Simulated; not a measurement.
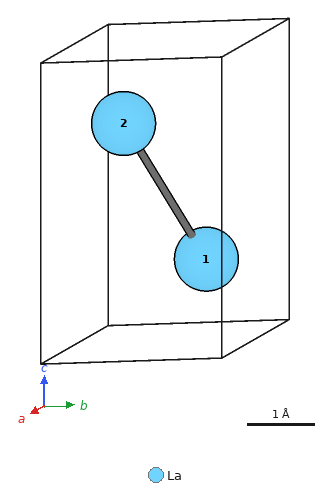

The starting structure (ball-and-stick view of the cell of the calculation, seen slightly off an axis; atoms are numbered from 1 in the order of the input). An atom can appear more than once, as a periodic image.

Geometry relaxation of La

- system: La (P6₃/mmc, 2 atoms in the cell)
- method: DFT, PBE, all-electron LAPW, scalar-relativistic, no spin polarisation

It belongs to a series of runs on one base structure; here: hcp relaxed under pressure, LAPW. Figures and captions count atoms from 1; the log counts them from 0 in places.

## The program's output
```
The last accepted step is kept in [file] (removed where the run ends without a failure and the disk answers)
LAPW: plane waves up to 8.419 Å⁻¹, error target 5.0e-4 eV per atom; small_component_spin mean_spin; La in spheres of 1.334 Å, 29 of its electrons in bands, Dirac shells [] (how accurate: hamiltonian.pseudopotentials.lapw.basis_error, Limitations)
Engine: dft, aarch64-unknown-linux-gnu
Pseudopotentials: kind: all_electron
Pseudopotential: La, LAPW, valence charge 29, lapw/all_electron/scalar/gaussian/La, Koelling and Harmon's equation, gaussian nucleus
Functional definition: PBE
  parameter kappa = 0.804
  parameter beta = 0.06672455060314922
  exchange = pbe_x(kappa = kappa, mu = beta*pi^2/3)
  correlation = pbe_c(beta = beta)
Crystal: 2 atoms, lattice volume = 30.402 Å³
Basis set: ecut = 270.0708342574972 eV, 313 PW (Γ), exchange–correlation at level 2
Bands: 35, of which v1, the nominal top of the filled ones, is band 29 counted from 1 (28 counted from 0)
Symmetry: 24 space group operations
Space group: P63/mmc (ITA 194), of the structure as read, at distance tolerance 3.1e-5 Å
k-points: 150 of 2304
Non-local potential: La, projectors of the file, none
Initial density: superposition of atomic densities (chi_scale 0.1, normalization cell)
Initial wavefunctions: plane waves of lowest kinetic energy (no species holds an atomic orbital)
Functional: x = pbe(κ = 0.804, μ = 0.2195149727645171), c = pbe(β = 0.06672455060314922)
iter 1 solved again at ethr=1.80e-4 eV; its pass at ethr=1.00e-1 eV (dr2=1.04e-1 eV) is discarded
SCF iter   1: F=—  HF=-462209.321536 eV  |F-HF|=—  |Δ(HF+E_count)|=         —  Δρ=2.22e-2  dr2=1.05e-1  ethr=1.80e-4  ⟨swp⟩=3.0  Hψ=36250  notcnv=0
preconditioner: auto → Kerker (q_TF=auto, 3.038 Å⁻¹)  [metal: Δε(μ)=0.026 eV  Ē_g=14.012 eV  σ=0.050 eV  W_gap=0.13  n_scr=22 (ndim 8)  ℏωp=28.6 eV  f_vac=0.000  D(μ)=1.09/eV (n_scr^D=2)]
SCF iter   2: F=—  HF=-462209.183250 eV  |F-HF|=—  |Δ(HF+E_count)|=   1.38e-1  Δρ=1.25e-2  dr2=3.96e-2  ethr=1.80e-4  ⟨swp⟩=3.0  Hψ=18407  notcnv=0
SCF iter   3: F=—  HF=-462209.161814 eV  |F-HF|=—  |Δ(HF+E_count)|=   2.14e-2  Δρ=6.35e-3  dr2=1.11e-2  ethr=6.83e-5  ⟨swp⟩=2.0  Hψ=16697  notcnv=0
SCF iter   4: F=—  HF=-462209.158543 eV  |F-HF|=—  |Δ(HF+E_count)|=         —  Δρ=2.66e-3  dr2=2.13e-3  ethr=1.91e-5  ⟨swp⟩=2.0  Hψ=16884  notcnv=0
the basis was enlarged: its passes take 785.1 KiB over the memory plan, 1 of 1 planned eigensolver slots
iter 5 solved again at ethr=6.99e-8 eV; its pass at ethr=3.66e-6 eV (dr2=4.06e-5 eV) is discarded
SCF iter   5: F=—  HF=-462209.158216 eV  |F-HF|=—  |Δ(HF+E_count)|=   3.27e-4  Δρ=3.75e-4  dr2=4.05e-5  ethr=6.99e-8  ⟨swp⟩=2.1  Hψ=27596  notcnv=0
SCF iter   6: F=—  HF=-462209.158216 eV  |F-HF|=—  |Δ(HF+E_count)|=   4.54e-7  Δρ=1.34e-4  dr2=4.94e-6  ethr=6.98e-8  ⟨swp⟩=2.0  Hψ=16696  notcnv=0
SCF iter   7: F=—  HF=-462209.158217 eV  |F-HF|=—  |Δ(HF+E_count)|=   7.01e-8  Δρ=3.47e-5  dr2=4.13e-7  ethr=8.52e-9  ⟨swp⟩=2.0  Hψ=16696  notcnv=0
SCF iter   8: F=-462209.158216 eV  HF=-462209.158216 eV  |F-HF|=2.27e-9  |Δ(HF+E_count)|=   2.92e-8  Δρ=7.79e-6  dr2=1.44e-8  ethr=7.12e-10  ⟨swp⟩=2.0  Hψ=16696  notcnv=0
SCF 1 converged in 8 iterations: F = -462209.158216 eV  dr2 = 1.44e-8
relax step   1: F+E_penalty+E_count = -462209.15821648 eV  Δ(F+E_penalty+E_count) = +0.000e0 eV  max|allowed force component| = 2.128e-16 eV/Å  Δτ_max = 0.0000 Å  P = +129.219 GPa  Ω = 30.402 Å³  (8 SCF iters, accepted)
Crystal: 2 atoms, lattice volume = 30.148 Å³
Basis set: ecut = 271.58224241186286 eV, 313 PW (Γ), exchange–correlation at level 2
Initial density: handed on by an earlier stage of this run
Initial wavefunctions: those handed on with the density
iter 1 solved again at ethr=3.70e-8 eV; its pass at ethr=1.00e-1 eV (dr2=2.15e-5 eV) is discarded
SCF iter   1: F=—  HF=-462208.950363 eV  |F-HF|=—  |Δ(HF+E_count)|=         —  Δρ=2.73e-4  dr2=1.99e-5  ethr=3.70e-8  ⟨swp⟩=6.3  Hψ=32642  notcnv=0
preconditioner: auto → Kerker (q_TF=auto, 3.043 Å⁻¹)  [metal: Δε(μ)=0.038 eV  Ē_g=13.899 eV  σ=0.050 eV  W_gap=0.18  n_scr=22 (ndim 8)  ℏωp=28.7 eV  f_vac=0.000  D(μ)=1.13/eV (n_scr^D=2)]
SCF iter   2: F=—  HF=-462208.950363 eV  |F-HF|=—  |Δ(HF+E_count)|=   7.08e-7  Δρ=2.04e-4  dr2=1.14e-5  ethr=3.42e-8  ⟨swp⟩=2.2  Hψ=16730  notcnv=0
SCF iter   3: F=—  HF=-462208.950361 eV  |F-HF|=—  |Δ(HF+E_count)|=   1.14e-6  Δρ=7.36e-5  dr2=1.81e-6  ethr=1.96e-8  ⟨swp⟩=2.3  Hψ=16754  notcnv=0
SCF iter   4: F=—  HF=-462208.950361 eV  |F-HF|=—  |Δ(HF+E_count)|=   7.73e-7  Δρ=4.33e-5  dr2=6.46e-7  ethr=3.13e-9  ⟨swp⟩=2.4  Hψ=16756  notcnv=0
iter 5 solved again at ethr=3.32e-11 eV; its pass at ethr=1.11e-9 eV (dr2=1.92e-8 eV) is discarded
SCF iter   5: F=-462208.950361 eV  HF=-462208.950361 eV  |F-HF|=2.97e-9  |Δ(HF+E_count)|=   1.75e-8  Δρ=8.18e-6  dr2=1.92e-8  ethr=3.32e-11  ⟨swp⟩=2.0  Hψ=27392  notcnv=0
SCF 2 converged in 5 iterations: F = -462208.950361 eV  dr2 = 1.92e-8
relax step   2: F+E_penalty+E_count = -462208.95036061 eV  Δ(F+E_penalty+E_count) = +2.079e-1 eV  max|allowed force component| = 4.626e-17 eV/Å  Δτ_max = 0.0000 Å  P = +133.566 GPa  Ω = 30.148 Å³  (5 SCF iters, rejected (line search))
Crystal: 2 atoms, lattice volume = 30.356 Å³
Basis set: ecut = 270.34259087633814 eV, 313 PW (Γ), exchange–correlation at level 2
iter 1 solved again at ethr=2.66e-8 eV; its pass at ethr=1.00e-1 eV (dr2=1.54e-5 eV) is discarded
SCF iter   1: F=—  HF=-462209.121144 eV  |F-HF|=—  |Δ(HF+E_count)|=         —  Δρ=2.31e-4  dr2=1.50e-5  ethr=2.66e-8  ⟨swp⟩=6.5  Hψ=32625  notcnv=0
preconditioner: auto → Kerker (q_TF=auto, 3.039 Å⁻¹)  [metal: Δε(μ)=0.033 eV  Ē_g=13.882 eV  σ=0.050 eV  W_gap=0.16  n_scr=22 (ndim 8)  ℏωp=28.6 eV  f_vac=0.000  D(μ)=1.14/eV (n_scr^D=2)]
SCF iter   2: F=—  HF=-462209.121144 eV  |F-HF|=—  |Δ(HF+E_count)|=   2.32e-7  Δρ=1.71e-4  dr2=8.22e-6  ethr=2.59e-8  ⟨swp⟩=2.1  Hψ=16714  notcnv=0
SCF iter   3: F=—  HF=-462209.121144 eV  |F-HF|=—  |Δ(HF+E_count)|=   8.92e-7  Δρ=6.03e-5  dr2=1.25e-6  ethr=1.42e-8  ⟨swp⟩=2.3  Hψ=16754  notcnv=0
SCF iter   4: F=—  HF=-462209.121143 eV  |F-HF|=—  |Δ(HF+E_count)|=   5.47e-7  Δρ=3.57e-5  dr2=4.47e-7  ethr=2.15e-9  ⟨swp⟩=2.4  Hψ=16769  notcnv=0
iter 5 solved again at ethr=2.44e-11 eV; its pass at ethr=7.71e-10 eV (dr2=1.42e-8 eV) is discarded
SCF iter   5: F=-462209.121143 eV  HF=-462209.121143 eV  |F-HF|=2.62e-9  |Δ(HF+E_count)|=   1.57e-9  Δρ=6.93e-6  dr2=1.41e-8  ethr=2.44e-11  ⟨swp⟩=2.0  Hψ=27392  notcnv=0
SCF 3 converged in 5 iterations: F = -462209.121143 eV  dr2 = 1.41e-8
relax step   3: F+E_penalty+E_count = -462209.12114302 eV  Δ(F+E_penalty+E_count) = +3.707e-2 eV  max|allowed force component| = 7.401e-17 eV/Å  Δτ_max = 0.0000 Å  P = +129.995 GPa  Ω = 30.356 Å³  (5 SCF iters, accepted)
iter 1 solved again at ethr=1.21e-9 eV; its pass at ethr=1.00e-1 eV (dr2=7.04e-7 eV) is discarded
SCF iter   1: F=—  HF=-462209.121140 eV  |F-HF|=—  |Δ(HF+E_count)|=         —  Δρ=2.56e-6  dr2=1.78e-9  ethr=1.21e-9  ⟨swp⟩=8.6  Hψ=42671  notcnv=0  reapply=86
preconditioner: auto → Kerker (q_TF=auto, 3.039 Å⁻¹)  [metal: Δε(μ)=0.034 eV  Ē_g=13.881 eV  σ=0.050 eV  W_gap=0.16  n_scr=22 (ndim 8)  ℏωp=28.6 eV  f_vac=0.000  D(μ)=1.14/eV (n_scr^D=2)]
SCF iter   2: F=-462209.121143 eV  HF=-462209.121143 eV  |F-HF|=8.15e-10  |Δ(HF+E_count)|=   3.08e-6  Δρ=1.93e-6  dr2=1.07e-9  ethr=6.52e-12 (applied; sched 3.07e-12)  ⟨swp⟩=3.0  Hψ=18789  notcnv=0
SCF 4 converged in 2 iterations: F = -462209.121143 eV  dr2 = 1.07e-9
relax step   4: F+E_penalty+E_count = -462209.12114300 eV  Δ(F+E_penalty+E_count) = +2.276e-8 eV  max|allowed force component| = 7.401e-17 eV/Å  Δτ_max = 0.0000 Å  P = +129.995 GPa  Ω = 30.356 Å³  stress off target by 1.31e-2 GPa  SCF on the basis re-selected at this cell (its energy is not comparable with the rows above)  (2 SCF iters)
```

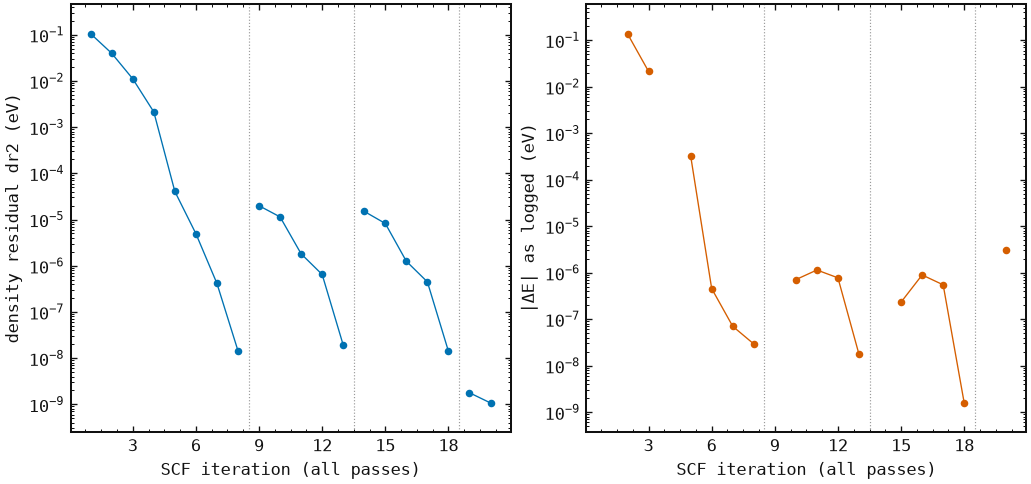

Convergence of the self-consistent field: density residual dr2 and size of the energy change against the SCF iteration. The dotted lines part the SCF passes of the relaxation: geometry steps, rejected trials and re-solves on a re-selected basis. The passes take 8, 5, 5 and 2 iterations.

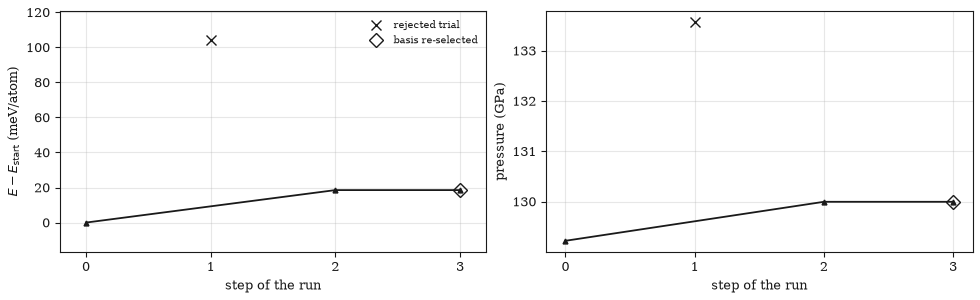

Progress of the relaxation, step by step (the first geometry is step 0 here and step 1 in the log). The energy rises by 18.5 meV per atom in 2 geometry steps. All forces vanish by symmetry, so only the cell relaxes. Pressure: 129.22 GPa at the start and 129.99 GPa at the end. The line search rejected the trial step at point 1 (counted from 0) and went back. No atom moves by more than 0.005 Å relative to the cell. Cell: a = b 2.750 → 2.749 Å (0.0 %), c 4.642 → 4.639 Å (−0.1 %). Volume −0.2 %. The space group stays P6_3/mmc (No. 194). A last SCF at the same geometry on a re-selected plane-wave basis shifts the energy by next to nothing (0.0 meV per atom). (Atoms are counted from 1 in the order of the input.)

```
basis re-selected at this cell: Δ(F+E_penalty+E_count) = +2.276e-8 eV, ΔP = -0.000 GPa vs the last step (what re-selecting the basis moved, after the strain that the cell walked since its last selection, with what the two solves' SCF thresholds leave and, on support functions, any second-order correction that the steps lacked; it is no measure of the basis error at this ecutwfc). This SCF's stress stands 1.31e-2 GPa from its target on what of the cell is left free (relax.cell.stress_tol is 6.50e-2 GPa) and its largest allowed force component is 7.40e-17 eV/Å (relax.f_tol is 5.00e-3 eV/Å): within both
SCF converged after 2 iterations
Free energy (F): -462209.121143 eV
Harris-Foulkes:  -462209.121143 eV  (|F-HF|=8.15e-10)
Internal energy: -462209.111540 eV  (E = F + TS)
E sigma→0 (E₀):  -462209.116341 eV
Entropy (-TS):   -0.009603 eV (-4.802 meV/atom)
Fermi energy:    35.762917 eV
--- Per-component energies (eV) ---
  E_band       = -3461.937580
  E_kinetic    = 493714.570375
  E_xc         = -11130.801923
  E_electrostatic = -944792.879992  (all electrons and nuclei)
  E_smearing   = -0.009603  (= −TS)
  E_closure    = 0.000000  (closes the sum)
  E_atoms      = -462206.712841  (free atoms, spherical and without spin; not in F)
  Σ components = -462209.121143   (vs F -462209.121143, Δ=0.00e0)
  Basis errors (estimates in eV, not in F): energy 2.6e-4 per atom: plane waves 2.4e-4 (1.3e-4 summed), levels above the bands 5.5e-27, relativity 1.3e-8, radial functions 2.1e-5, core shells 1.3e-10; eigenvalues (radial functions only) 7.5e-8; not estimated: angular momenta, meshes, grids; target (lapw.basis_error) 5.0e-4; muffin-tin radii La 1.333 Å
--- Forces (eV/Å), atoms counted from 1 ---
  atom   1  La     0.00000000     0.00000000     0.00000000
  atom   2  La    -0.00000000    -0.00000000     0.00000000
  max |Σ_I F_I| component: 1.85e-17 eV/Å
--- Stress (GPa, compression-positive) ---
      129.998379       0.000000       0.000000
        0.000000     129.998379       0.000000
        0.000000       0.000000     129.986880
  P = ⅓ Tr σ = 129.9945 GPa (1299.945 kbar)
--- Band table (eV; the first three rows and the last of 150) ---
  k-point 0: bands = ["-220.8893", "-220.8892", "-154.5569", "-154.5564", "-154.5353", "-154.5353", "-154.5352", "-154.5352", "-58.6813", "-58.6769", "-58.6744", "-58.6744", "-58.6663", "-58.6663", "-58.6649", "-58.6649", "-58.6646", "-58.6646", "0.3306", "3.3612", "13.7973", "23.3629", "23.3629", "24.1582", "24.7286", "24.7286", "33.8163", "35.3484", "36.8250", "37.3212", "37.3593", "37.3593", "37.4990", "38.2568", "38.2568"]
  k-point 1: bands = ["-220.8893", "-220.8892", "-154.5569", "-154.5565", "-154.5353", "-154.5353", "-154.5352", "-154.5352", "-58.6812", "-58.6771", "-58.6742", "-58.6742", "-58.6669", "-58.6669", "-58.6648", "-58.6648", "-58.6644", "-58.6644", "0.3957", "3.2218", "14.0801", "23.4006", "23.4006", "23.6905", "24.6835", "24.6835", "33.8663", "35.4592", "36.4282", "37.3377", "37.3377", "37.4206", "38.0055", "38.1502", "38.1502"]
  k-point 2: bands = ["-220.8893", "-220.8892", "-154.5569", "-154.5565", "-154.5353", "-154.5353", "-154.5352", "-154.5352", "-58.6808", "-58.6774", "-58.6737", "-58.6737", "-58.6680", "-58.6680", "-58.6646", "-58.6646", "-58.6640", "-58.6640", "0.5888", "2.8507", "14.8774", "22.4858", "23.5101", "23.5101", "24.5552", "24.5552", "34.0149", "35.6945", "35.9371", "37.2098", "37.3006", "37.3006", "37.9398", "37.9398", "38.7022"]
  k-point 149: bands = ["-220.8892", "-220.8892", "-154.5567", "-154.5566", "-154.5357", "-154.5357", "-154.5356", "-154.5356", "-58.6778", "-58.6777", "-58.6747", "-58.6725", "-58.6664", "-58.6664", "-58.6569", "-58.6568", "-58.6545", "-58.6543", "4.7325", "4.7950", "15.4101", "15.4482", "16.7139", "17.1690", "21.9994", "22.1803", "33.3414", "33.3606", "33.9024", "35.1389", "38.1488", "38.2231", "38.4531", "38.5773", "39.1468"]
--- Relaxed structure (3 steps of the walk, 2 accepted, 1 SCFs on fresh bases) ---
  F+E_penalty+E_count = -462209.12114300 eV   max|allowed force component| = 7.401e-17 eV/Å   (the final SCF, on the basis selected at the relaxed cell)
  cell:  # Å, volume = 30.3561 Å³
    - [2.748722365898085, 2.8853357776036163e-11, 0.0]
    - [-1.3743611829740303, 2.38046339680378, 0.0]
    - [0.0, 0.0, 4.6393064839877765]
  atoms:
    - { symbol: La, position: [0.3333333333333334, 0.6666666666666667, 0.25] }
    - { symbol: La, position: [0.6666666666666666, 0.33333333333333337, 0.7500000000000001] }
```

## Trajectory as extended XYZ (Å, eV, eV/Å), 4 frames, from step=1 to step=4
```
2
Lattice="2.7501 0.0000 0.0000 -1.3750 2.3816 0.0000 0.0000 0.0000 4.6418" Properties=species:S:1:pos:R:3:forces:R:3 step=1 energy=-462209.15822 pressure_GPa=129.22
La    0.0000    1.5878    1.1604    0.0000   0.0000   0.0000
La    1.3750    0.7939    3.4813    0.0000   0.0000   0.0000
2
Lattice="2.7432 0.0000 0.0000 -1.3716 2.3757 0.0000 0.0000 0.0000 4.6261" Properties=species:S:1:pos:R:3:forces:R:3 step=2 energy=-462208.95036 pressure_GPa=133.57 accepted=F
La    0.0000    1.5838    1.1565    0.0000   0.0000   0.0000
La    1.3716    0.7919    3.4696    0.0000   0.0000   0.0000
2
Lattice="2.7487 0.0000 0.0000 -1.3744 2.3805 0.0000 0.0000 0.0000 4.6393" Properties=species:S:1:pos:R:3:forces:R:3 step=3 energy=-462209.12114 pressure_GPa=129.99
La    0.0000    1.5870    1.1598    0.0000   0.0000   0.0000
La    1.3744    0.7935    3.4795    0.0000   0.0000   0.0000
2
Lattice="2.7487 0.0000 0.0000 -1.3744 2.3805 0.0000 0.0000 0.0000 4.6393" Properties=species:S:1:pos:R:3:forces:R:3 step=4 energy=-462209.12114 pressure_GPa=129.99
La    0.0000    1.5870    1.1598    0.0000   0.0000   0.0000
La    1.3744    0.7935    3.4795    0.0000   0.0000   0.0000
```

The run was set up as follows.

## Input
```yaml
crystal:
  lattice:
    - [2.7500688735, 0.0, 0.0]
    - [-1.3750344368, 2.3816295066, 0.0]
    - [0.0, 0.0, 4.6417618397]
  atoms:
    - { symbol: La, position: [0.3333333333, 0.6666666667, 0.25] }
    - { symbol: La, position: [0.6666666667, 0.3333333333, 0.75] }
kpoints:
  mp_grid: { grid: [16, 16, 9] }
scf:
  occupations: { method: fermi_dirac, width: 0.05 }
hamiltonian:
  xc: pbe
  pseudopotentials: { kind: all_electron, lapw: { basis_error: 0.0005 } }
output:
  forces: true
  stress: true
  eigenvalues: true
relax:
  f_tol: 0.005
  max_steps: 12
  cell: { p_target: 130.0, stress_tol: 0.065 }
```

Launch command:
```bash
dft run input.yaml --threads 1 --pin off --max-ram 3584MiB --backend cpu --events-out ev --progress --plain --runs-dir out
```

## Results in brief

```csv
quantity,value
outcome,converged
space group (tolerance 0.01 Å),P6₃/mmc (194)
electrons in bands (core shells apart),58
free energy,−462209.1211 eV
Fermi energy,35.763 eV
pressure,129.99 GPa
final volume,30.36 Å³
largest force (length of the vector) at the end,under 0.001 eV/Å
final cell,"a = 2.749 Å, b = 2.749 Å, c = 4.639 Å, α = 90.00°, β = 90.00°, γ = 120.00°"
hardware,"1 thread of Arm Neoverse V2, 112 GiB of memory available, shared host"
wall time,2.2 min
peak memory,0.59 GiB
```

## Remarks

The cell was relaxed to the target pressure of the input; what is minimised is then the enthalpy E + pV.
